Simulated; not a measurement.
# In3AsN2: how the settings move a single-point run

Question: which choices in the input matter for In3AsN2? The cell is built on a prototype (ordering on zincblende) and needn't be the phase found in nature.

Program: an electronic-structure code. Level of theory: reference: DFT, HSE06, plane waves, PAW. These are calculated values, not measurements.

### Step 1. Starting point

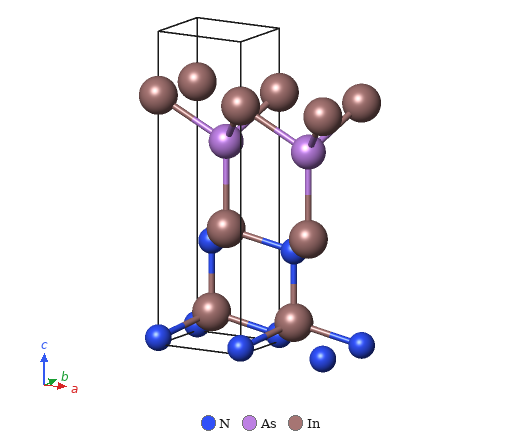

Start, viewed slightly off an axis; nitrogen blue, arsenic purple, indium brown. 2×1×1 cells are drawn. Atoms on the faces are drawn again on the opposite ones.

Structure file:

```
N As In
1.0
     3.74195    0.00000    0.00000
    -1.87098    3.24063    0.00000
     0.00000    0.00000    9.54039
N As In
2 1 3
Cartesian
  0.0000 0.0000 0.1994
  0.0000 2.1604 2.9951
  1.8710 1.0802 6.2624
  0.0000 2.1604 0.8190
  1.8710 1.0802 3.6028
  0.0000 0.0000 7.5872
```

### Step 2. Baseline

input.yaml

```yaml
crystal:
  lattice:
    - [3.7419544511, 0.0, 0.0]
    - [-1.8709772255, 3.2406276145, 0.0]
    - [0.0, 0.0, 9.54038995]
  atoms:
    - { symbol: "N", position: [0.0, 0.0, 0.0209013064] }
    - { symbol: "N", position: [0.3333333333, 0.6666666667, 0.3139428996] }
    - { symbol: As, position: [0.6666666667, 0.3333333333, 0.6564046981] }
    - { symbol: In, position: [0.3333333333, 0.6666666667, 0.0858453288] }
    - { symbol: In, position: [0.6666666667, 0.3333333333, 0.3776379579] }
    - { symbol: In, position: [0.0, 0.0, 0.7952678092] }
kpoints:
  mp_grid: { grid: [6, 6, 2] }
hamiltonian:
  xc: hse06
scf:
  occupations: { method: fermi_dirac, width: 0.02 }
  n_extra_bands: 5
output:
  forces: true
  stress: true
  eigenvalues: true
  write_density: true
  write_potential: true
  elf: true
  volumetric_format: npy
```

Launch:

```bash
> dft run input.yaml --threads 4 --pin off --max-ram 4608MiB --backend cpu --events-out ev --progress --plain --runs-dir out
```

Standard output, shortened:

```text
Warning: output.stress: scf.convergence.dr2_threshold = 1e-7 eV (the SCF's general default) is looser than the 6e-10 eV advised for a printed stress (1e-10 eV for each atom of the cell: 6). What an SCF threshold leaves in a stress goes as its square root, and in the free energy as the [...]
Warning: output.stress: scf.exx.energy_threshold = 1e-6 eV is looser than the 6e-8 eV advised for a stress under a hybrid functional (1e-8 eV for each atom of the cell: 6). Every SCF of the exchange loop can meet its threshold on dr2 while the loop round them stops early: no threshold on [...]
Warning: RAYON_NUM_THREADS=4 ignored (pool sized by the plan → 4); use --threads N
scf.n_extra_bands = 5 over 32 filled bands (N_el = 64.0): the run solves 37 bands
[...]
Pseudopotentials: kind: paw
Pseudopotential: N, paw, valence charge 5, recommended cutoff 420 eV (normal), N.paw
Pseudopotential: As, paw, valence charge 15, recommended cutoff 420 eV (normal), As.paw
Pseudopotential: In, paw, valence charge 13, recommended cutoff 420 eV (normal), In.paw
Functional definition: HSE06
[...]
Crystal: 6 atoms, lattice volume = 115.689 Å³
Basis set: ecut = 420 eV, 2263 PW (Γ), exchange–correlation on 54×54×128 points (8 copies of the dense FFT grid, shifted against one another)
Bands: 37, of which v1, the nominal top of the filled ones, is band 32 counted from 1 (31 counted from 0)
Symmetry: 6 space group operations
Space group: P3m1 (ITA 156), of the structure as read, at distance tolerance 4.9e-5 Å
k-points: 14 of 72 (time reversal used)
[...]
SCF iter   1: F=—  HF=-22416.525419 eV  |F-HF|=—  |Δ(HF+E_count)|=         —  Δρ=3.80e-3  dr2=3.67e-2  ethr=1.77e-3  ⟨swp⟩=9.5  Hψ=2310  notcnv=1
[...]
Frozen-core exchange: fock
[...]
SCF 2 stopped early in 8 iterations: F = -22429.079535 eV  dr2 = 1.01e-5
[...]
hybrid outer 1: dexx = +2.705e-2 eV, tail = 9.13e-5 eV
[...]
Frozen-core exchange: fock
[...]
SCF iter   8: F=-22429.079210 eV  HF=-22429.079210 eV  |F-HF|=1.89e-10  |Δ(HF+E_count)|=  1.31e-10  Δρ=4.37e-7  dr2=2.27e-10  ethr=1.57e-12  ⟨swp⟩=5.1  Hψ=1595  notcnv=0  defer=3
[...]
hybrid outer 2: dexx = +1.357e-6 eV, tail = 2.21e-8 eV, Δε = 2.21e-3 eV (about 5.00e-5 eV left of the loop's levels), ΔF = 4.84e-3 eV/Å (tail 5.07e-4)
hybrid SCF converged: 2 outer / 16 inner (+12 warm-up), last move |dexx| = 1.36e-6 eV, tail = 2.21e-8 eV
Stability not checked: this state was not tested for a lower state beside it, because the functional holds exact exchange (a hybrid, or Hartree-Fock), whose exchange loop this test does not read (fock_operator; see scf.lower_state_search)
Free energy (F): -22429.079210 eV
Frozen-core exchange: fock
[...]
E sigma→0 (E₀):  -22429.076684 eV
Entropy (-TS):   -0.005052 eV (-0.842 meV/atom)
Fermi energy:    9.672927 eV
[...]
--- Forces (eV/Å), atoms counted from 1 ---
  atom   1  N      0.00000000    -0.00000000    -0.06257924
  atom   2  N     -0.00000000    -0.00000000    -0.01847600
  atom   3  As     0.00000000    -0.00000000     0.02383678
  atom   4  In     0.00000000     0.00000000     0.04020756
  atom   5  In     0.00000000     0.00000000    -0.08385074
  atom   6  In    -0.00000000     0.00000000     0.10084334
[...]
--- Stress (GPa, compression-positive) ---
       -0.809281       0.000000       0.000000
        0.000000      -0.809281       0.000000
        0.000000       0.000000      -0.308791
  P = ⅓ Tr σ = -0.6425 GPa (-6.425 kbar)
--- Band table (eV; the first three rows and the last of 14) ---
[...]
```

Wall time 85 s (4 threads of Arm Neoverse N1, shared host); peak memory 2.2 GiB.

### Step 3. Changed: accuracy high

input.yaml, as its differences from that of step 2:

```diff
@@ -23,5 +23,2 @@
   eigenvalues: true
-  write_density: true
-  write_potential: true
-  elf: true
-  volumetric_format: npy
+accuracy: high
```

Launch:

```bash
> dft run input.yaml --threads 4 --pin off --max-ram 4608MiB --backend cpu --events-out ev --progress --plain --runs-dir out
```

Standard output, shortened:

```text
Warning: output.stress: scf.convergence.dr2_threshold = 1e-7 eV (the SCF's general default) is looser than the 6e-10 eV advised for a printed stress (1e-10 eV for each atom of the cell: 6). What an SCF threshold leaves in a stress goes as its square root, and in the free energy as the [...]
Warning: output.stress: scf.exx.energy_threshold = 1e-6 eV is looser than the 6e-8 eV advised for a stress under a hybrid functional (1e-8 eV for each atom of the cell: 6). Every SCF of the exchange loop can meet its threshold on dr2 while the loop round them stops early: no threshold on [...]
Warning: RAYON_NUM_THREADS=4 ignored (pool sized by the plan → 4); use --threads N
scf.n_extra_bands = 5 over 32 filled bands (N_el = 64.0): the run solves 37 bands
[...]
Pseudopotentials: kind: paw
Pseudopotential: N, paw, valence charge 5, recommended cutoff 420 eV (normal), N.paw
Pseudopotential: As, paw, valence charge 15, recommended cutoff 420 eV (normal), As.paw
Pseudopotential: In, paw, valence charge 13, recommended cutoff 420 eV (normal), In.paw
Functional definition: HSE06
[...]
Crystal: 6 atoms, lattice volume = 115.689 Å³
[...]
hybrid outer 2: dexx = +1.176e-6 eV, tail = 2.18e-8 eV, Δε = 2.43e-3 eV (about 5.82e-5 eV left of the loop's levels), ΔF = 4.38e-3 eV/Å (tail 4.91e-4)
hybrid SCF converged: 2 outer / 16 inner (+12 warm-up), last move |dexx| = 1.18e-6 eV, tail = 2.18e-8 eV
Stability not checked: this state was not tested for a lower state beside it, because the functional holds exact exchange (a hybrid, or Hartree-Fock), whose exchange loop this test does not read (fock_operator; see scf.lower_state_search)
Free energy (F): -22429.079210 eV
Frozen-core exchange: fock
[...]
E sigma→0 (E₀):  -22429.076684 eV
Entropy (-TS):   -0.005052 eV (-0.842 meV/atom)
Fermi energy:    9.672929 eV
[...]
--- Forces (eV/Å), atoms counted from 1 ---
  atom   1  N     -0.00000000    -0.00000000    -0.06257039
  atom   2  N     -0.00000000    -0.00000000    -0.01847787
  atom   3  As     0.00000000    -0.00000000     0.02384314
  atom   4  In     0.00000000     0.00000000     0.04019230
  atom   5  In     0.00000000     0.00000000    -0.08384158
  atom   6  In    -0.00000000     0.00000000     0.10082617
[...]
--- Stress (GPa, compression-positive) ---
       -0.809372       0.000000       0.000000
        0.000000      -0.809372       0.000000
        0.000000       0.000000      -0.308916
  P = ⅓ Tr σ = -0.6426 GPa (-6.426 kbar)
--- Band table (eV; the first three rows and the last of 14) ---
[...]
```

It took 87 s on 4 threads of Arm Neoverse N1, shared host; peak memory 2.3 GiB.

The changed input (accuracy level) leaves the energy the same to the digits printed.

### Step 4. Side by side

```tsv
run	ending	energy change	pressure (GPa)	gap (eV)	force (eV/Å)	cycles	time
reference	converged	0	-0.6	0.00	0.10	28	85 s
1: accuracy high	converged	0.0 meV/atom	-0.6	0.00	0.10	28	87 s
```

Times don't compare one to one where runs were asked for different outputs or read a saved state (see the inputs); cycles may leave out searches for a lower state.

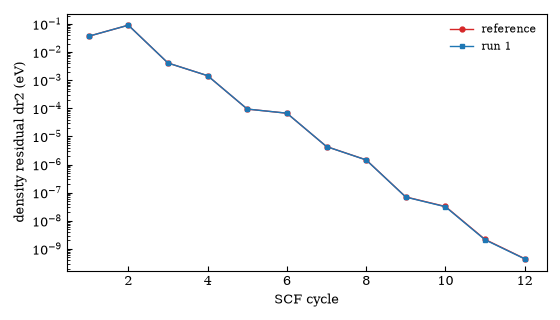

Residual by cycle in the longest SCF loop of each run; runs are numbered as in the table.

What this shows: The changed input (accuracy level) leaves the energy the same to the digits printed.
